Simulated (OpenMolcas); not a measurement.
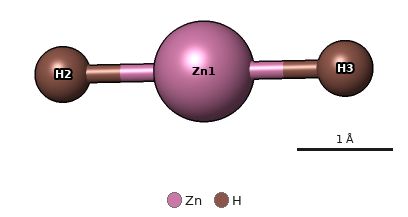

Figure 1. The structure (ball-and-stick view, seen at a tilt; atoms are numbered from 1 in the order of the input). Sticks mark near contacts. Bond lengths as drawn: H–Zn 1.54 Å.

**Run report: ZnH$_{2}$, excited-state calculation (part 1 of 2)**

ZnH$_{2}$, SMILES [ZnH2], computed with CASSCF/ANO-S-VDZ (OpenMolcas 26.06).

The geometry comes from this level: PBE0-D4/def2-TZVP.

Log:
```
--- Start Module: gateway ---

                                              &GATEWAY

                       available to each process: 1.9 GB of memory, 1 thread

++    Symmetry information:
      ---------------------

                    Character Table for C1

                             E
                    a        1  x, y, xy, Rz, z, xz, Ry, yz, Rx, I
--

++    Basis set information:
      ----------------------

      Basis set label: ZN.ANO-S...5S4P2D.

      Electronic valence basis set:
      ------------------
      Associated Effective Charge  30.000000 au
      Associated Actual Charge     30.000000 au
      Nuclear Model: Point charge

      Shell  nPrim  nBasis  Cartesian Spherical Contaminant
         s      17       5        X
         p      12       4        X
         d       9       2                 X

      Basis set label: H.ANO-S...2S.

      Electronic valence basis set:
      ------------------
      Associated Effective Charge   1.000000 au
      Associated Actual Charge      1.000000 au
      Nuclear Model: Point charge

      Shell  nPrim  nBasis  Cartesian Spherical Contaminant
         s       7       2        X
--

++    Molecular structure info:
      -------------------------

                    ************************************************
                    **** Cartesian Coordinates / bohr, angstrom ****
                    ************************************************

     Center  Label                x              y              z                     x              y              z
        1      ZN1             -0.006992      -0.040818      -0.008315             -0.003700      -0.021600      -0.004400
        2      H2               1.116072       2.502375       0.879668              0.590600       1.324200       0.465500
        3      H3              -1.129867      -2.584012      -0.896486             -0.597900      -1.367400      -0.474400

                    ***************************************
                    *    InterNuclear Distances / bohr    *
                    ***************************************

               1 ZN1           2 H2            3 H3
    1 ZN1      0.000000
    2 H2       2.918496        0.000000
    3 H3       2.918481        5.836977        0.000000

                    *******************************************
                    *    InterNuclear Distances / angstrom    *
                    *******************************************

               1 ZN1           2 H2            3 H3
    1 ZN1      0.000000
    2 H2       1.544402        0.000000
    3 H3       1.544393        3.088795        0.000000

                    **************************************
                    *    Valence Bond Angles / degree    *
                    **************************************
                          Atom centers                 Phi
                      2 H2       1 ZN1      3 H3       179.99
--

            Nuclear Potential Energy             20.72990973 au

--- Stop Module: gateway /rc=_RC_ALL_IS_WELL_ ---

--- Start Module: seward ---

                                              &SEWARD

                       available to each process: 1.9 GB of memory, 1 thread

               SEWARD will generate:
                  Multipole Moment integrals up to order  2
                  Kinetic Energy integrals
                  Nuclear Attraction integrals (point charge)
                  One-Electron Hamiltonian integrals
                  Velocity integrals
                  Orbital angular momentum around ( -0.0070  -0.0408  -0.0083 )
                  Velocity quadrupole around ( -0.0070  -0.0408  -0.0083 )
                  Two-Electron Repulsion integrals

                   Integrals are discarded if absolute value <: 1.00E-14
                   Integral cutoff threshold is set to       <: 1.00E-16

            Nuclear Potential Energy             20.72990973 au

      Basis set specifications :
      Symmetry species         a
      Basis functions           31

--- Stop Module: seward /rc=_RC_ALL_IS_WELL_ ---

--- Start Module: rasscf ---

                                              &RASSCF

                       available to each process: 1.9 GB of memory, 1 thread

      Header of the ONEINT file:
      --------------------------

      OrdInt status: non-squared

      Cartesian coordinates in angstrom:
      -----------------------------------------------------
      No.  Label        X            Y            Z
      -----------------------------------------------------
       1   ZN1       -0.00370000  -0.02160000  -0.00440000
       2   H2         0.59060000   1.32420000   0.46550000
       3   H3        -0.59790000  -1.36740000  -0.47440000
      -----------------------------------------------------
      Nuclear repulsion energy =   20.72990973

++    Wave function specifications:
      -----------------------------

      Number of closed shell electrons          26
      Number of electrons in active shells       6
      Max number of holes in RAS1 space          0
      Max nr of electrons in RAS3 space          0
      Number of inactive orbitals               13
      Number of active orbitals                  6
      Number of secondary orbitals              12
      Spin quantum number                      0.0
      State symmetry                             1
--

++    Orbital specifications:
      -----------------------

      Symmetry species                           1
                                                 a
      Frozen orbitals                            0
      Inactive orbitals                         13
      Active orbitals                            6
      RAS1 orbitals                              0
      RAS2 orbitals                              6
      RAS3 orbitals                              0
      Secondary orbitals                        12
      Deleted orbitals                           0
      Number of basis functions                 31
--

++    CI expansion specifications:
      ----------------------------

      Number of CSFs                           175
      Number of spin combinations              210
      Number of determinants                   400
      Number of root(s) required                 3
      Root chosen for geometry opt.              3
      CI roots used                              1     2     3
      weights                                0.333 0.333 0.333
      highest root included in the CI            3
      max. size of the explicit Hamiltonian    175
--

++    Optimization specifications:
      ----------------------------

      RASSCF algorithm: Conventional
      Maximum number of macro iterations       200
      Maximum number of SX iterations          100
      Threshold for RASSCF energy            1.000E-08
      Threshold for max MO rotation          1.000E-01
      Threshold for max BLB element          1.000E-04
      Level shift parameter                  5.000E-01
      Make Quasi-Newton update
--

      The MO-coefficients are taken from the file:
      step2.RasOrb
      Title: RASSCF average (pseudo-natural) orbitals

      Total molecular charge    0.00

      ************************************************************************************************************************
      *                                            Wave function control section                                             *
      ************************************************************************************************************************

                                         RASSCF iterations: Energy and convergence statistics
                                         ----------------------------------------------------

          iter iter root      energy       change     param      element    value   shift minimum  type update hh:mm:ss
 Nr of preliminary CI iterations:   1
      Total energies have been shifted. Add                -1000.00 au
        1   1    4    0  -778.72818720    0.00E+00   2.88E-05   19  20 1  4.16E-06   0.21   0.00    SX    NO    0:00:00
        2   1    3    0  -778.72818720   -2.74E-10  -2.26E-05   19  20 1  3.96E-06   0.21   0.00    SX    NO    0:00:00
        3   1    3    0  -778.72818720   -2.13E-10   2.13E-05   19  20 1  3.75E-06   0.21   0.00    SX    NO    0:00:00
        4   1    3    0  -778.72818720   -1.93E-10  -2.02E-05   19  20 1  3.55E-06   0.21   0.00    SX    NO    0:00:00
      Convergence after  4 iterations
        5   1    3    0  -778.72818720   -1.66E-10  -2.02E-05   19  20 1  3.36E-06   0.21   0.00    SX    NO    0:00:00

      ************************************************************************************************************************
                                                      Wave function printout:
                       occupation of active orbitals, and spin coupling of open shells (u,d: Spin up or down)
      ************************************************************************************************************************

      Note: transformation to natural orbitals
      has been made, which may change the order of the CSFs.

      printout of CI-coefficients larger than  0.05 for root  1
      energy=   -1778.979512
      conf/sym  111111     Coeff  Weight
             1  222000  -0.98468 0.96960
             3  22u0d0  -0.06526 0.00426
            11  220200   0.10544 0.01112
            18  2udud0   0.07911 0.00626
            29  202200   0.05060 0.00256

      printout of CI-coefficients larger than  0.05 for root  2
      energy=   -1778.617178
      conf/sym  111111     Coeff  Weight
             4  22u00d  -0.94463 0.89233
            15  2200ud   0.07122 0.00507
            20  2udu0d   0.28361 0.08044
            48  2uud0d   0.06163 0.00380
            74  20u20d  -0.11412 0.01302

      printout of CI-coefficients larger than  0.05 for root  3
      energy=   -1778.587871
      conf/sym  111111     Coeff  Weight
             3  22u0d0   0.07048 0.00497
             5  2u2d00  -0.87982 0.77409
            11  220200   0.41354 0.17101
            16  220002  -0.06027 0.00363
            29  202200  -0.13307 0.01771
            34  202002   0.12400 0.01538
            62  2u0d02  -0.06008 0.00361

      Natural orbitals and occupation numbers for root  1
      sym 1:   1.998863   1.981324   1.968167   0.035663   0.010494   0.005489

      Natural orbitals and occupation numbers for root  2
      sym 1:   1.999261   1.888662   0.999885   0.109359   0.002833   1.000000

      Natural orbitals and occupation numbers for root  3
      sym 1:   1.996965   1.021859   1.629396   1.291123   0.013086   0.047571

      ************************************************************************************************************************
      *                                                    Final results                                                     *
      ************************************************************************************************************************

++    Final optimization conditions:
      ------------------------------

      Average CI energy                           -1778.72818720
      RASSCF energy for state  3                  -1778.58787140
      Super-CI energy                                -0.00000000
      RASSCF energy change                           -0.00000000
      Max change in MO coefficients               1.759E-05
      Max non-diagonal density matrix element    -2.020E-05
      Maximum BLB matrix element                  3.356E-06
      (orbital pair  19,  20 in symmetry   1)
      Norm of electronic gradient            6.448E-02
--

      Final state energy(ies):
      ------------------------

::    RASSCF root number  1 Total energy:  -1778.97951249
::    RASSCF root number  2 Total energy:  -1778.61717772
::    RASSCF root number  3 Total energy:  -1778.58787140
      Von Neumann Entropy (Root   1) =  0.20369

      Mulliken population analysis for root number:  1
      -----------------------------------------------

++    Molecular charges:
      ------------------

      Mulliken charges per centre
      ---------------------------

                ZN1     H2      H3
      Total   29.4404  1.2798  1.2798

      N-E      0.5596 -0.2798 -0.2798

      Total electronic charge=   32.000000

      Total            charge=   -0.000000
--

      Expectation values of various properties for root number:  1
      -----------------------------------------------------------

++    Molecular properties:
      ---------------------
```

Cost: the OpenMolcas run behind this (3 atoms in its input) took 2.6 s of wall time on one thread of Arm Neoverse V2. The command was `pymolcas step3.input > step3.log`. The host was shared with other jobs, which can slow a run.
